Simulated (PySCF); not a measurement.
**C$_{5}$H$_{5}$O, charge +1, SMILES `c1cc[o+]cc1`: what the electrons do**

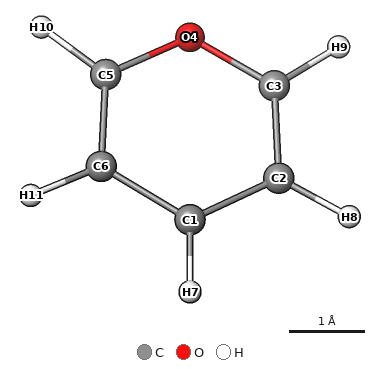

The molecule, with its atoms numbered as below. No frequency check shows the geometry to be a minimum.

Cartesian coordinates (Å):

```
C1      -0.0004    1.3994    0.0000
C2      -1.2014    0.6901    0.0000
C3      -1.1404   -0.6885    0.0000
O4       0.0004   -1.3281    0.0000
C5       1.1408   -0.6879    0.0000
C6       1.2011    0.6907    0.0000
H7      -0.0007    2.4800    0.0000
H8      -2.1551    1.1945    0.0000
H9      -2.0110   -1.3346    0.0000
H10      2.0117   -1.3335    0.0000
H11      2.1545    1.1956    0.0000
```

## 1. Bonding charge

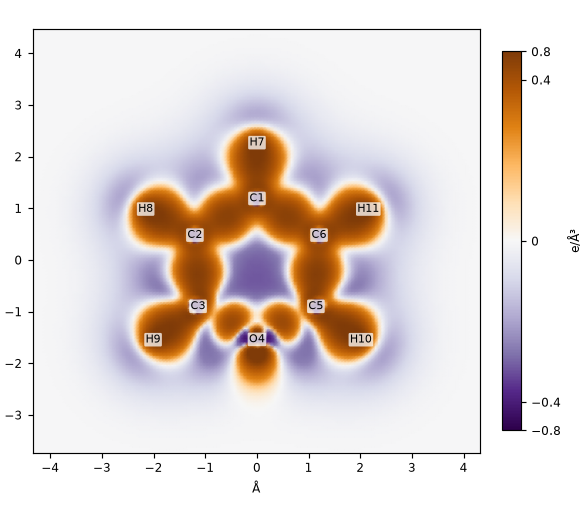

Deformation density (molecule less spherical, spin-averaged free atoms) in the molecular plane; colour scale in e/Å³, logarithmic beyond ±0.1; orange: gain, purple: loss.

Computed with PySCF, B3LYP/6-311+G**, geometry: GFN2-xTB.

Q: How much density has each bond in this plane gained at its critical point, relative to the free atoms?

A: C3–H9 and C5–H10: +0.82 e/Å³ at the bond critical point (bond length 1.08 Å). C1–H7: +0.80 e/Å³ at the bond critical point (bond length 1.08 Å). C2–H8 and C6–H11: +0.78 e/Å³ at the bond critical point (bond length 1.08 Å). C2–C3 and C5–C6: +0.67 e/Å³ at the bond critical point (bond length 1.38 Å). C1–C2 and C1–C6: +0.64 e/Å³ at the bond critical point (bond length 1.40 Å). C3–O4 and O4–C5: +0.15 e/Å³ at the bond critical point (bond length 1.31 Å). In all, 2.4 electrons gather in the regions of gain relative to the promolecule of neutral atoms (the regions of loss give up this much and the cation's charge besides). A small or negative value marks a very polar bond, one between electron-rich atoms, whose free-atom densities already overlap strongly, a long bond to a heavier atom, or a closed-shell contact such as a hydrogen bond.

Q: Where do the Hirshfeld charges lie?

A: The highest Hirshfeld charge is on C3 and C5 (+0.16 e), the lowest on C2 and C6 (+0.02 e).

| atom | charge (e) |
| --- | --- |
| C1 | +0.07 |
| C2 | +0.02 |
| C3 | +0.16 |
| O4 | +0.03 |
| C5 | +0.16 |
| C6 | +0.02 |
| H7 | +0.11 |
| H8 | +0.11 |
| H9 | +0.12 |
| H10 | +0.12 |
| H11 | +0.11 |

## 2. Bond critical points

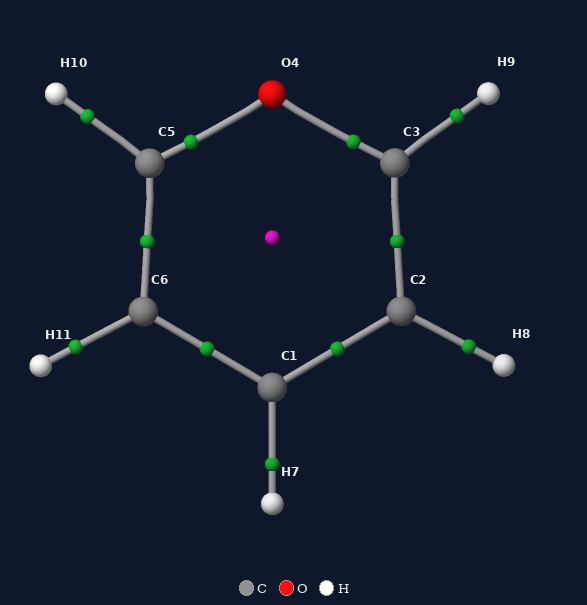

Molecular graph of the electron density (QTAIM): bond paths, bond critical points (green), ring points (magenta, if any); weak paths are dashed.

Q: How many critical points of each kind are there, and does the count close?

A: 11 nuclei, 11 bond, 1 ring and 0 cage critical points: 11 − 11 + 1 − 0 = 1, as the Poincaré–Hopf relation requires.

Q: What does the calculation give at each kind of bond critical point?

A:
| bond | length (Å) | ρ (a.u.) | ∇²ρ (a.u.) | ε | H (a.u.) |
| --- | --- | --- | --- | --- | --- |
| C2–C3 (2 alike) | 1.380 | 0.321 | −0.93 | 0.23 | −0.344 |
| C1–C2 (2 alike) | 1.395 | 0.311 | −0.89 | 0.15 | −0.320 |
| C3–O4 (2 alike) | 1.308 | 0.307 | +0.15 | 0.04 | −0.448 |
| C3–H9 (2 alike) | 1.084 | 0.293 | −1.08 | 0.03 | −0.294 |
| C1–H7 | 1.081 | 0.291 | −1.05 | 0.00 | −0.292 |
| C2–H8 (2 alike) | 1.079 | 0.288 | −1.03 | 0.01 | −0.289 |

Q: What kind of interaction is C1–H7?

A: Shared-shell (covalent): ρ = 0.291, ∇²ρ = −1.05, H = −0.292 a.u.

## 3. Local ionisation energy

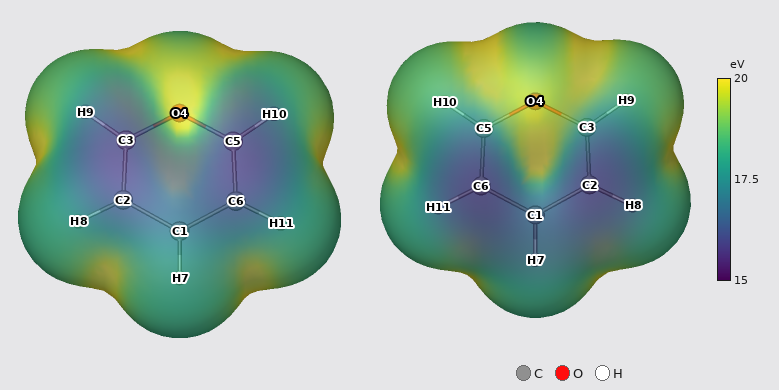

Average local ionisation energy on the surface of electron density 0.001 a.u. (back view left, front view right).

Q: Locate the minima of the map.

A: The lowest value is 15.6 eV, off the molecular plane, over C2 (2.0 Å), and at like points elsewhere. Further minima include 18.2 eV, 1.3 Å from H7; 18.5 eV, 1.7 Å from O4. For comparison, the highest occupied orbital lies at −13.8 eV.

## 4. Magnetic shielding

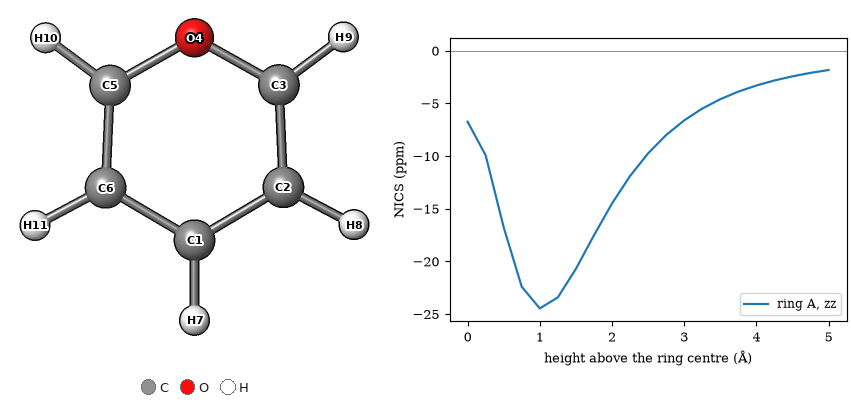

GIAO NICS scans along the ring normals; ring A: 6-membered ring C1/C2/C3/O4/C5/C6.

Level of theory: PBE0/6-31+G* (PySCF), at a geometry from GFN2-xTB.

Q: What does each scan say about the ring current?

A: Ring A is strongly diatropic (aromatic): NICSzz reaches −24.5 ppm at 1.00 Å; NICS(0) = −5.7, NICS(1) = −9.2, NICS(1)zz = −24.5 ppm.

Q: What absolute proton shieldings does the same calculation give?

A: From 22.6 ppm (H9 and H10) to 23.6 ppm (H8 and H11).

## 5. The π system

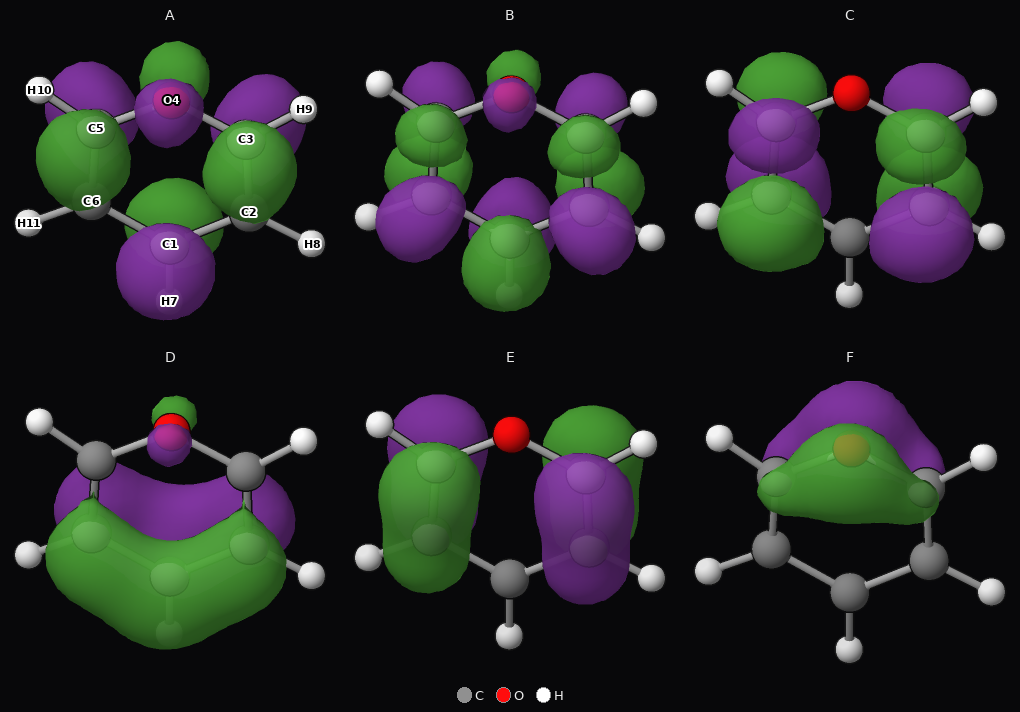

Natural orbitals of the π active space, CASSCF(6,6), triplet state at the geometry of the singlet, in random order.

Level of theory: 6-31+G* basis (PySCF), at a geometry from GFN2-xTB.

Q: Which orbitals are strongly, which singly and which weakly occupied?

A: Strongly: F (1.99), D (1.93). About singly: E (1.01), A (0.99). Weakly: C (0.05), B (0.03). Broadly, orbitals with more nodes between bonded atoms hold fewer electrons.

Q: Where does the lowest triplet lie relative to the singlet, at this geometry and within this active space?

A: 4.03 eV above it by strongly contracted NEVPT2 (+4.01 eV by CASSCF); a small basis tends to put such gaps a few tenths of an eV too high. This is a vertical energy for π states alone; a state that uses lone pairs or σ orbitals may lie lower.

The PySCF runs shown took 19 s, 27 s and 60 s on 1 thread of Arm Neoverse V2 (shared host).
